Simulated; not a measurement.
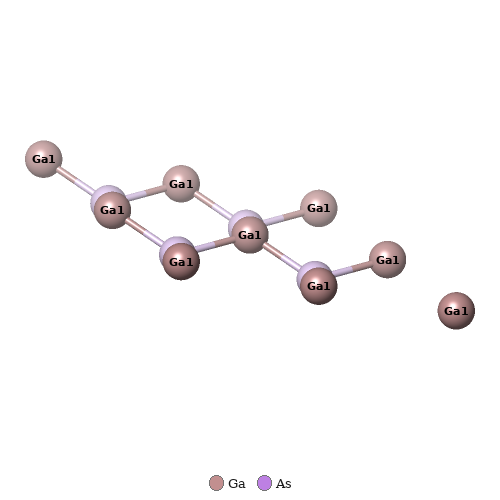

The system is Br on a two-dimensional sheet of GaAs of the honeycomb type (2 atoms of substrate and one adsorbate in a 1 × 1 cell); the picture shows it without the atoms that are moved over the map. Br is moved over the surface cell at a fixed height above a rigid substrate; the origin of the map has the adsorbate above Ga1; the height is held at 2.20 Å. Places are given modulo a cell vector. The map is drawn in real space over the plane of the surface. Grid: 9 × 9 points; 19 points were computed and 62 follow by symmetry. Energies: eV, counted from the lowest grid point. The magnetic moment jumps between some neighbouring points. With one adsorbate in each 1 × 1 cell, its nearest image is 4.0 Å away, so neighbouring adsorbates interact. At a fixed height the lowest place need not be the adsorption site. Method: DFT PBE+D3(BJ), scalar-relativistic, plane waves, PAW. Settings: cutoff 420 eV, k-mesh 9×9×1, gaussian smearing 0.05 eV, spin-polarised.

Range: position of Br3 along the first surface vector from 0.000 to 0.889; position of Br3 along the second surface vector from 0.000 to 0.889.

**Predict the map.**

The lowest grid point is at (1/9, 2/9) of the cell vectors [nearest 1 Ga at 2.33 Å]. The same energy is found at (1/9, 8/9) of the cell vectors [nearest 1 Ga at 2.33 Å]; (7/9, 8/9) of the cell vectors [nearest 1 Ga at 2.33 Å]. The highest grid point, the top site over a surface As atom, (3/9, 6/9) of the cell vectors, lies 0.566 eV above the lowest. At the lowest point the adsorbate has 1 Ga at 2.33 Å as nearest neighbours, at the highest 1 As at 2.79 Å.

| second ↓, first → | 0/9 | 1/9 | 2/9 | 3/9 | 4/9 | 5/9 | 6/9 | 7/9 | 8/9 |
| --- | --- | --- | --- | --- | --- | --- | --- | --- | --- |
| 8/9 | 0.087 | 0.000 | 0.053 | 0.276 | 0.416 | 0.276 | 0.053 | 0.000 | 0.087 |
| 7/9 | 0.013 | 0.053 | 0.271 | 0.479 | 0.479 | 0.271 | 0.053 | 0.013 | 0.050 |
| 6/9 | 0.119 | 0.276 | 0.479 | 0.566 | 0.479 | 0.276 | 0.119 | 0.101 | 0.101 |
| 5/9 | 0.311 | 0.416 | 0.479 | 0.479 | 0.416 | 0.311 | 0.264 | 0.282 | 0.264 |
| 4/9 | 0.311 | 0.276 | 0.271 | 0.276 | 0.311 | 0.367 | 0.433 | 0.433 | 0.367 |
| 3/9 | 0.119 | 0.053 | 0.053 | 0.119 | 0.264 | 0.433 | 0.513 | 0.433 | 0.264 |
| 2/9 | 0.013 | 0.000 | 0.013 | 0.101 | 0.282 | 0.433 | 0.433 | 0.282 | 0.101 |
| 1/9 | 0.087 | 0.087 | 0.050 | 0.101 | 0.264 | 0.367 | 0.264 | 0.101 | 0.050 |
| 0/9 | 0.166 | 0.087 | 0.013 | 0.119 | 0.311 | 0.311 | 0.119 | 0.013 | 0.087 |

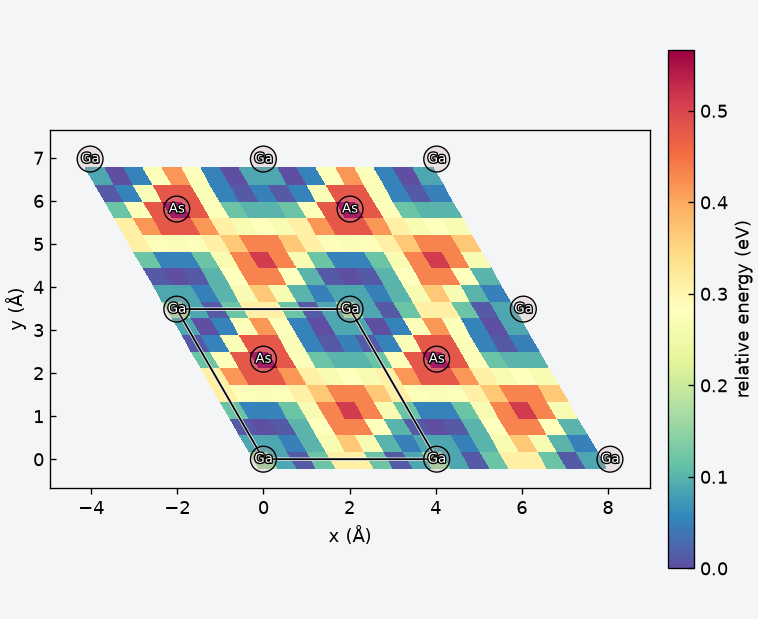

In the figure: one coloured cell a grid point, labelled circles for the atoms of the top layer, the outline of one cell of the 2 × 2 shown.

Each point was launched as `dft run input.yaml --threads 1 --pin off --max-ram 3072MiB --backend cpu --events-out ev --progress --plain --runs-dir out`. Time for the 19 points that were run: 20 min on 1 thread of Arm Neoverse V1, on a shared host.

PAW datasets: the set soft_1.
